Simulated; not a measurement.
# Cu(100) / 5.0 Å vacuum / Cu(100): how fine must the k-mesh be?, part 2 of 2

How does the current of Cu(100) / 5.0 Å vacuum / Cu(100) move with the k-mesh?

unnamed code; plane-wave DFT, PBE, PAW files; density and current solved under bias between two reservoirs (Landauer), atoms on ideal sites.

So far: The starting structure; Transmission mesh of span 12 Å; Transmission mesh of span 25 Å.

**4. Transmission mesh of span 50 Å**

This rung takes 8×8 points for the density and 20×20 for the transmission; the ladder names a rung by the width, 50 Å, that the transmission's count times the spacing of lattice rows has to reach.

The input, input.yaml:

```yaml
crystal:
  lattice:
    - [2.5561627297, 0.0, 0.0]
    - [0.0, 2.5561627297, 0.0]
    - [0.0, 0.0, 65.99448]
  atoms:
    - { symbol: Cu, position: [0.0, 0.0, 0.1060694773] }
    - { symbol: Cu, position: [0.5, 0.5, 0.1334578286] }
    - { symbol: Cu, position: [0.0, 0.0, 0.1608461799] }
    - { symbol: Cu, position: [0.5, 0.5, 0.1882345311] }
    - { symbol: Cu, position: [0.0, 0.0, 0.2156228824] }
    - { symbol: Cu, position: [0.5, 0.5, 0.2430112337] }
    - { symbol: Cu, position: [0.0, 0.0, 0.2703995849] }
    - { symbol: Cu, position: [0.5, 0.5, 0.2977879362] }
    - { symbol: Cu, position: [0.0, 0.0, 0.3251762875] }
    - { symbol: Cu, position: [0.5, 0.5, 0.3525646387] }
    - { symbol: Cu, position: [0.0, 0.0, 0.37995299] }
    - { symbol: Cu, position: [0.5, 0.5, 0.4073413413] }
    - { symbol: Cu, position: [0.0, 0.0, 0.4347296925] }
    - { symbol: Cu, position: [0.5, 0.5, 0.4621180438] }
    - { symbol: Cu, position: [0.5, 0.5, 0.5378819562] }
    - { symbol: Cu, position: [0.0, 0.0, 0.5652703075] }
    - { symbol: Cu, position: [0.5, 0.5, 0.5926586587] }
    - { symbol: Cu, position: [0.0, 0.0, 0.62004701] }
    - { symbol: Cu, position: [0.5, 0.5, 0.6474353613] }
    - { symbol: Cu, position: [0.0, 0.0, 0.6748237125] }
    - { symbol: Cu, position: [0.5, 0.5, 0.7022120638] }
    - { symbol: Cu, position: [0.0, 0.0, 0.7296004151] }
    - { symbol: Cu, position: [0.5, 0.5, 0.7569887663] }
    - { symbol: Cu, position: [0.0, 0.0, 0.7843771176] }
    - { symbol: Cu, position: [0.5, 0.5, 0.8117654689] }
    - { symbol: Cu, position: [0.0, 0.0, 0.8391538201] }
    - { symbol: Cu, position: [0.5, 0.5, 0.8665421714] }
    - { symbol: Cu, position: [0.0, 0.0, 0.8939305227] }
kpoints:
  mp_grid: { grid: [8, 8, 1] }
hamiltonian:
  xc: pbe
scf:
  occupations: { method: fermi_dirac, width: 0.1 }
  max_iter: 80
output:
  current_voltage:
    leads: [[6, 8], [20, 22]]
    bias: [0.5]
    kmesh: [20, 20]
    de: 0.036
    electrode_ends: [13, 14]
  write_potential: true
  write_density: true
  volumetric_format: npy
```

Command:

```
> dft run input.yaml --threads 4 --pin off --max-ram 15360MiB --backend cpu --events-out ev --progress --plain --runs-dir out
```

Numbers of over 12 decimals in the logs are rounded to 6 here.

Log:

```text
[...]
Crystal: 28 atoms, lattice volume = 431.206 Å³
Basis set: ecut = 420 eV, 8489 PW (Γ)
Bands: 320, of which v1, the nominal top of the filled ones, is band 266 counted from 1 (265 counted from 0)
Symmetry: 16 space group operations
[...]
k-points: 15 of 64
[...]
SCF iter   1: F=—  HF=-185502.381408 eV  |F-HF|=—  |Δ(HF+E_count)|=         —  Δρ=2.59e-3  dr2=1.26e0  ethr=1.77e-3  ⟨swp⟩=5.7  Hψ=17099  notcnv=0  defer=282
[...]
SCF iter  10: F=-185502.362319 eV  HF=-185502.362320 eV  |F-HF|=2.11e-8  |Δ(HF+E_count)|=   3.21e-7  Δρ=4.22e-6  dr2=8.81e-8  ethr=1.88e-11  ⟨swp⟩=11.9  Hψ=31226  notcnv=0
SCF 1 converged in 10 iterations: F = -185502.362319 eV  dr2 = 8.81e-8
[...]
bias +0 V, iteration  1: dr2 6.59e-2 eV, mean Fermi level 11.8382 eV
bias +0 V, iteration  2: dr2 1.83e-3 eV, mean Fermi level 11.8342 eV
bias +0 V, iteration  3: dr2 4.33e-3 eV, mean Fermi level 11.8402 eV
bias +0 V, iteration  4: dr2 1.36e-4 eV, mean Fermi level 11.8379 eV
bias +0 V, iteration  5: dr2 4.51e-5 eV, mean Fermi level 11.8385 eV
bias +0 V, iteration  6: dr2 4.11e-6 eV, mean Fermi level 11.8384 eV
bias +0 V, iteration  7: dr2 5.42e-7 eV, mean Fermi level 11.8384 eV
bias +0 V, iteration  8: dr2 8.14e-8 eV, mean Fermi level 11.8384 eV
bias +0.5 V, iteration  1: dr2 1.89e2 eV, mean Fermi level 11.8557 eV
bias +0.5 V, iteration  2: dr2 6.93e1 eV, mean Fermi level 11.8383 eV
bias +0.5 V, iteration  3: dr2 6.04e0 eV, mean Fermi level 11.8492 eV
bias +0.5 V, iteration  4: dr2 8.15e-2 eV, mean Fermi level 11.8389 eV
bias +0.5 V, iteration  5: dr2 5.32e-4 eV, mean Fermi level 11.8378 eV
bias +0.5 V, iteration  6: dr2 2.18e-4 eV, mean Fermi level 11.8377 eV
bias +0.5 V, iteration  7: dr2 9.99e-5 eV, mean Fermi level 11.8382 eV
bias +0.5 V, iteration  8: dr2 5.09e-5 eV, mean Fermi level 11.8381 eV
bias +0.5 V, iteration  9: dr2 5.37e-6 eV, mean Fermi level 11.8381 eV
bias +0.5 V, iteration 10: dr2 2.99e-7 eV, mean Fermi level 11.8381 eV
bias +0.5 V, iteration 11: dr2 1.13e-7 eV, mean Fermi level 11.8381 eV
bias +0.5 V, iteration 12: dr2 3.91e-8 eV, mean Fermi level 11.8382 eV
transmission: 198 of 1980 steps passed
transmission: 400 of 1980 steps passed
[...]
transmission: 1980 of 1980 steps passed
[...]
SCF converged after 10 iterations
Free energy (F): -185502.362319 eV
[...]
Internal energy: -185501.991182 eV  (E = F + TS)
E sigma→0 (E₀):  -185502.176751 eV
Entropy (-TS):   -0.371137 eV (-13.255 meV/atom)
Fermi energy:    11.831685 eV
[...]
--- Band table (eV; the first three rows and the last of 15) ---
  k-point 0: bands = [... 262 lower, 10.3567, 10.3567, 10.3668, 10.3668, 10.3684, 10.3684, 10.3799, 10.3799, ... 50 higher]
  k-point 1: bands = [... 262 lower, 10.2849, 10.2850, 10.3165, 10.3165, 10.3778, 10.3778, 10.3789, 10.3789, ... 50 higher]
  k-point 2: bands = [... 262 lower, 10.3404, 10.3404, 10.3420, 10.3421, 10.4065, 10.4353, 10.9117, 10.9509, ... 50 higher]
  k-point 14: bands = [... 262 lower, 14.3563, 14.3563, 15.0204, 15.0204, 15.0242, 15.0242, 15.7798, 15.7798, ... 50 higher]
--- Current–voltage curve ---
[...]
electrodes : end at 30.50 and 35.50 Å
  density    : 322 bands, filled at a thermal energy of 1.000e-1 eV; current at 300 K
[...]
At 0 V the conductance is 3.4976e-6 S, 5.3530e13 S/m².
```

The job ended after 11 min (4 threads of Arm Neoverse V1, shared host; peak memory 4.6 GiB; 41 min of CPU time).

Numbers from this step:

```yaml
free_energy: -185502.3623 eV
energy_at_zero_smearing: -185502.1768 eV
fermi_energy: 11.83 eV
conductance_at_0_v: 5.35e13 S/m²
conductance_at_0_v_per_cell: 0.04514 G₀
current_at_0p5_v: 1.77e-6 A
voltage_drop_at_0p5_v: 0.4884 V
cell_area: 6.534 Å²
i_v_at_the_lowest_positive_bias_per_cell: 0.04568 G₀
```

Cell area 6.534 Å². The current through one cell, I by bias:

| bias (V) | current through one cell, I (μA) |
| --- | --- |
| 0.000 | 0 |
| 0.500 | 1.77 |

Curves for up to five of the biases; the window between the two Fermi levels is ±V/2. Transmission per spin, zone mean against energy, zero at the mean Fermi level; read off at these points:

| energy (eV) | 0 V | 0.5 V |
| --- | --- | --- |
| -0.540 | - | 0.0292 |
| -0.432 | - | 0.0317 |
| -0.288 | 0.0354 | 0.0355 |
| -0.180 | 0.0387 | 0.0388 |
| -0.072 | 0.0424 | 0.0426 |
| 0.000 | 0.0451 | 0.0453 |
| 0.072 | 0.0478 | 0.0482 |
| 0.180 | 0.0527 | 0.0529 |
| 0.288 | 0.0579 | 0.0578 |
| 0.432 | - | 0.0654 |
| 0.540 | - | 0.0717 |

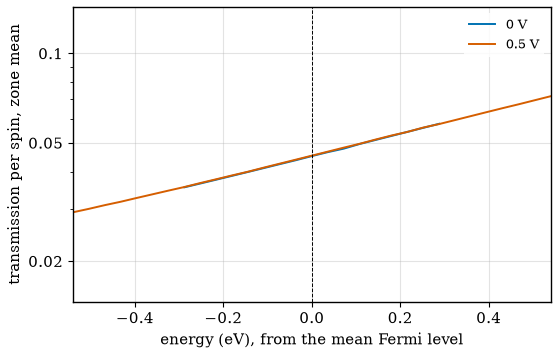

Transmission per spin, zone mean, plotted against energy.

Table of open channels of the leads at 0 V, zone mean by energy, zero at the Fermi level:

| energy (eV) | channels left | channels right |
| --- | --- | --- |
| -0.288 | 0.863 | 0.863 |
| -0.252 | 0.853 | 0.853 |
| -0.216 | 0.892 | 0.892 |
| -0.180 | 0.892 | 0.892 |
| -0.144 | 0.892 | 0.892 |
| -0.108 | 0.892 | 0.892 |
| -0.072 | 0.892 | 0.892 |
| -0.036 | 0.892 | 0.892 |
| 0.000 | 0.892 | 0.892 |
| 0.036 | 0.912 | 0.912 |
| 0.072 | 0.892 | 0.892 |
| 0.108 | 0.912 | 0.912 |
| 0.144 | 0.912 | 0.912 |
| 0.180 | 0.932 | 0.932 |
| 0.216 | 0.953 | 0.953 |
| 0.252 | 0.953 | 0.953 |
| 0.288 | 0.953 | 0.953 |

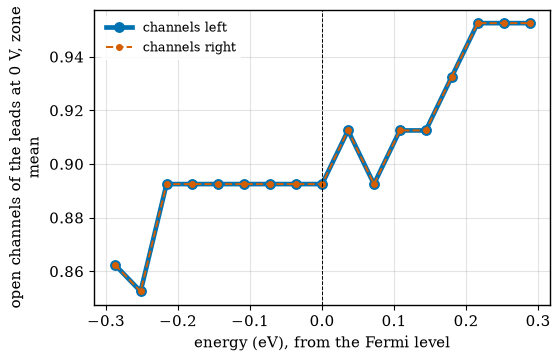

Open channels of the leads at 0 V, zone mean, plotted against energy.

The Hartree potential energy less that at 0 V, planar mean, 0.5 V by z:

| z (Å) | Hartree potential energy less that at 0 V, planar mean, 0.5 V (eV) |
| --- | --- |
| 0 | 8.0e-4 |
| 5 | 0.223 |
| 10 | 0.248 |
| 15 | 0.245 |
| 20 | 0.244 |
| 25 | 0.245 |
| 30 | 0.240 |
| 35 | -0.246 |
| 40 | -0.244 |
| 45 | -0.244 |
| 50 | -0.247 |
| 55 | -0.249 |
| 60 | -0.249 |
| 65 | -0.0443 |

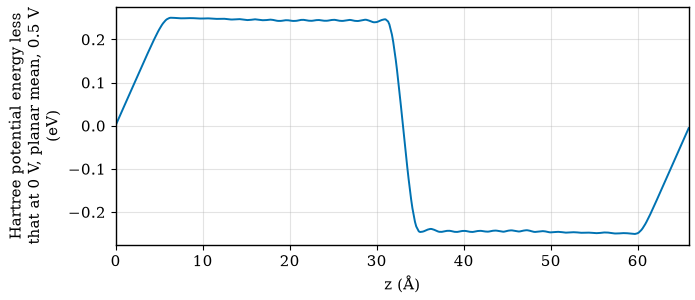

Hartree potential energy less that at 0 V, planar mean, 0.5 V against z.

The biased cycles converged, and the potential of a lead differs from one period to the next by at most 38 meV, within some hundredths of an eV as wanted.

**5. Transmission mesh of span 90 Å**

This rung takes 11×11 points for the density and 36×36 for the transmission; the ladder names a rung by the width, 90 Å, that the transmission's count times the spacing of lattice rows has to reach.

input.yaml: that of step 4 with these lines changed.

```diff
@@ -35,3 +35,3 @@
 kpoints:
-  mp_grid: { grid: [8, 8, 1] }
+  mp_grid: { grid: [11, 11, 1] }
 hamiltonian:
@@ -45,3 +45,3 @@
     bias: [0.5]
-    kmesh: [20, 20]
+    kmesh: [36, 36]
     de: 0.036
```

Log:

```text
[...]
Crystal: 28 atoms, lattice volume = 431.206 Å³
Basis set: ecut = 420 eV, 8489 PW (Γ)
Bands: 320, of which v1, the nominal top of the filled ones, is band 266 counted from 1 (265 counted from 0)
Symmetry: 16 space group operations
[...]
k-points: 21 of 121
[...]
SCF iter   1: F=—  HF=-185502.654498 eV  |F-HF|=—  |Δ(HF+E_count)|=         —  Δρ=3.07e-3  dr2=1.76e0  ethr=1.77e-3  ⟨swp⟩=5.8  Hψ=23868  notcnv=0  defer=366
[...]
SCF iter  11: F=-185502.625126 eV  HF=-185502.625126 eV  |F-HF|=2.49e-8  |Δ(HF+E_count)|=   1.48e-7  Δρ=2.55e-6  dr2=5.52e-8  ethr=1.88e-11  ⟨swp⟩=4.5  Hψ=15733  notcnv=0
SCF 1 converged in 11 iterations: F = -185502.625126 eV  dr2 = 5.52e-8
[...]
bias +0 V, iteration  1: dr2 4.95e-2 eV, mean Fermi level 11.8609 eV
bias +0 V, iteration  2: dr2 3.93e-3 eV, mean Fermi level 11.8574 eV
bias +0 V, iteration  3: dr2 3.22e-3 eV, mean Fermi level 11.8626 eV
bias +0 V, iteration  4: dr2 4.05e-4 eV, mean Fermi level 11.8616 eV
bias +0 V, iteration  5: dr2 3.78e-5 eV, mean Fermi level 11.8618 eV
bias +0 V, iteration  6: dr2 1.78e-6 eV, mean Fermi level 11.8617 eV
bias +0 V, iteration  7: dr2 6.00e-7 eV, mean Fermi level 11.8618 eV
bias +0 V, iteration  8: dr2 8.46e-8 eV, mean Fermi level 11.8618 eV
bias +0.5 V, iteration  1: dr2 1.03e2 eV, mean Fermi level 11.8463 eV
bias +0.5 V, iteration  2: dr2 4.21e1 eV, mean Fermi level 11.8527 eV
bias +0.5 V, iteration  3: dr2 7.87e-2 eV, mean Fermi level 11.8671 eV
bias +0.5 V, iteration  4: dr2 6.35e-3 eV, mean Fermi level 11.8615 eV
bias +0.5 V, iteration  5: dr2 4.82e-4 eV, mean Fermi level 11.8619 eV
bias +0.5 V, iteration  6: dr2 7.08e-5 eV, mean Fermi level 11.8616 eV
bias +0.5 V, iteration  7: dr2 8.58e-6 eV, mean Fermi level 11.8618 eV
bias +0.5 V, iteration  8: dr2 3.44e-6 eV, mean Fermi level 11.8617 eV
bias +0.5 V, iteration  9: dr2 3.99e-7 eV, mean Fermi level 11.8617 eV
bias +0.5 V, iteration 10: dr2 4.23e-8 eV, mean Fermi level 11.8617 eV
transmission: 570 of 5700 steps passed
transmission: 1140 of 5700 steps passed
[...]
transmission: 5700 of 5700 steps passed
[...]
SCF converged after 11 iterations
Free energy (F): -185502.625126 eV
[...]
Internal energy: -185502.347069 eV  (E = F + TS)
E sigma→0 (E₀):  -185502.486097 eV
Entropy (-TS):   -0.278057 eV (-9.931 meV/atom)
Fermi energy:    11.859159 eV
[...]
--- Band table (eV; the first three rows and the last of 21) ---
  k-point 0: bands = [... 262 lower, 10.3762, 10.3762, 10.3851, 10.3851, 10.3852, 10.3852, 10.4090, 10.4221, ... 50 higher]
  k-point 1: bands = [... 262 lower, 10.3419, 10.3419, 10.3446, 10.3448, 10.4127, 10.4161, 10.4161, 10.4184, ... 50 higher]
  k-point 2: bands = [... 262 lower, 10.2920, 10.2921, 10.3981, 10.3981, 10.4004, 10.4005, 10.5148, 10.5548, ... 50 higher]
  k-point 20: bands = [... 262 lower, 14.3115, 14.3155, 14.5546, 14.5567, 14.9888, 14.9948, 15.2043, 15.2080, ... 50 higher]
--- Current–voltage curve ---
[...]
electrodes : end at 30.50 and 35.50 Å
  density    : 322 bands, filled at a thermal energy of 1.000e-1 eV; current at 300 K
[...]
At 0 V the conductance is 3.4116e-6 S, 5.2213e13 S/m².
```

Elapsed: 18 min, on 4 threads; peak memory 5.1 GiB.

This step gave:

```
free energy                               : -185502.6251 eV
energy at zero smearing                   : -185502.4861 eV
Fermi energy                              : 11.86 eV
conductance at 0 V                        : 5.22e13 S/m²
conductance at 0 V per cell               : 0.04403 G₀
current at 0.5 V                          : 1.72e-6 A
voltage drop at 0.5 V                     : 0.4841 V
I/V at the lowest positive bias, per cell : 0.04441 G₀
```

Cell area 6.534 Å². The current through one cell, I by bias:

| bias (V) | current through one cell, I (μA) |
| --- | --- |
| 0.000 | 0 |
| 0.500 | 1.72 |

Curves for up to five of the biases; the window between the two Fermi levels is ±V/2. The transmission per spin, zone mean by energy, zero at the mean Fermi level; read off at these points:

| energy (eV) | 0 V | 0.5 V |
| --- | --- | --- |
| -0.540 | - | 0.0286 |
| -0.468 | - | 0.0302 |
| -0.360 | - | 0.0328 |
| -0.288 | 0.0347 | 0.0348 |
| -0.216 | 0.0368 | 0.0368 |
| -0.108 | 0.0402 | 0.0402 |
| -0.036 | 0.0427 | 0.0426 |
| 0.000 | 0.0440 | 0.0439 |
| 0.036 | 0.0454 | 0.0453 |
| 0.108 | 0.0481 | 0.0482 |
| 0.216 | 0.0527 | 0.0529 |
| 0.288 | 0.0561 | 0.0563 |
| 0.360 | - | 0.0598 |
| 0.468 | - | 0.0657 |
| 0.540 | - | 0.0699 |

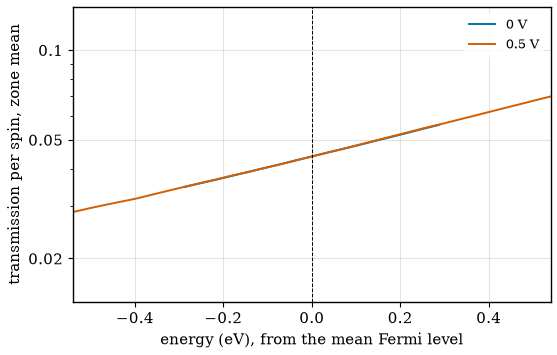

Transmission per spin, zone mean, plotted against energy.

Open channels of the leads at 0 V, zone mean against energy, zero at the Fermi level:

| energy (eV) | channels left | channels right |
| --- | --- | --- |
| -0.288 | 0.880 | 0.880 |
| -0.252 | 0.883 | 0.883 |
| -0.216 | 0.893 | 0.893 |
| -0.180 | 0.902 | 0.902 |
| -0.144 | 0.902 | 0.902 |
| -0.108 | 0.914 | 0.914 |
| -0.072 | 0.921 | 0.921 |
| -0.036 | 0.927 | 0.927 |
| 0.000 | 0.921 | 0.921 |
| 0.036 | 0.927 | 0.927 |
| 0.072 | 0.921 | 0.921 |
| 0.108 | 0.917 | 0.917 |
| 0.144 | 0.924 | 0.924 |
| 0.180 | 0.917 | 0.917 |
| 0.216 | 0.936 | 0.936 |
| 0.252 | 0.936 | 0.936 |
| 0.288 | 0.939 | 0.939 |

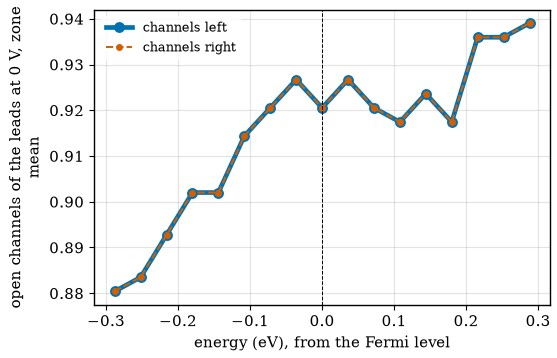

Open channels of the leads at 0 V, zone mean against energy.

The Hartree potential energy less that at 0 V, planar mean, 0.5 V by z:

| z (Å) | Hartree potential energy less that at 0 V, planar mean, 0.5 V (eV) |
| --- | --- |
| 0 | -1.0e-4 |
| 5 | 0.224 |
| 10 | 0.249 |
| 15 | 0.245 |
| 20 | 0.243 |
| 25 | 0.243 |
| 30 | 0.237 |
| 35 | -0.245 |
| 40 | -0.242 |
| 45 | -0.241 |
| 50 | -0.246 |
| 55 | -0.249 |
| 60 | -0.249 |
| 65 | -0.0454 |

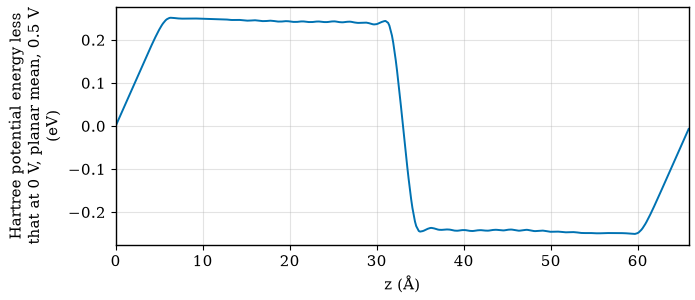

Hartree potential energy less that at 0 V, planar mean, 0.5 V, plotted against z.

The conductance at 0 V is 5.2e13 S/m², 2.5 % under the 5.4e13 S/m² of the last finished run.

**6. The ladder**

This step: plane-wave DFT, PBE, PAW files; density and current solved under bias between two reservoirs (Landauer), atoms on ideal sites; current against the mesh across the current.

The current at 0.5 V by span of the transmission's mesh:

| span of the transmission's mesh (Å) | current at 0.5 V (μA) |
| --- | --- |
| 12.0 | 1.75 |
| 25.0 | 1.76 |
| 50.0 | 1.77 |
| 90.0 | 1.72 |

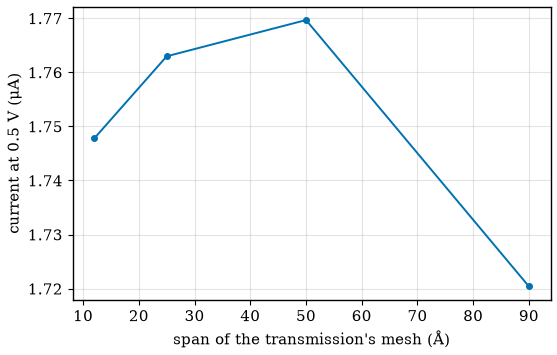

Current at 0.5 V, plotted against span of the transmission's mesh.

Table of conductance at 0 V by span of the transmission's mesh:

| span of the transmission's mesh (Å) | conductance at 0 V (S/m²) |
| --- | --- |
| 12.0 | 5.3e13 |
| 25.0 | 5.3e13 |
| 50.0 | 5.4e13 |
| 90.0 | 5.2e13 |

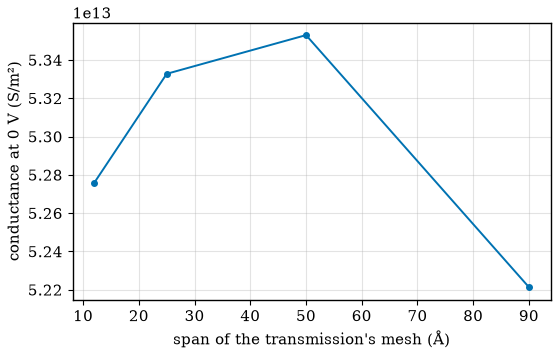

Conductance at 0 V against span of the transmission's mesh.

**7. Outcome**

- current at 0.5 V, least span asked of the mesh across the current 50 Å: 1.770 µA
- current at 0.5 V, least span asked of the mesh across the current 90 Å: 1.720 µA

Over the ladder the current at 0.5 V spans 2.9 %. Against the dearest finished run (18 min), the cheapest (5.5 min) is 1.6 % off in the current and the next-dearest (11 min) 2.9 %. The dearest run is a reference, not a converged limit. Both meshes change along the ladder, but the two middle rungs share the density's mesh: between them the current moves by 0.38 %, the effect of the transmission's mesh alone. On every other k-point the current of the dearest run differs by up to 0.13 % (at 0.5 V), a sign, though no proof, that the mesh serves. The drop across the junction at 0.5 V runs from 0.482 to 0.488 V, and the leads' misfit from 38 to 49 meV.

[Logs are printed without paths, hosts, clocks, repeated set-up lines and the standing remarks that a program may print on its own settings, such as how far it seeks lower states.]

[Hosts, paths, dates, database ids (printed as entryN), source tags and the programs' standing remarks are cut or masked in the printed files.]
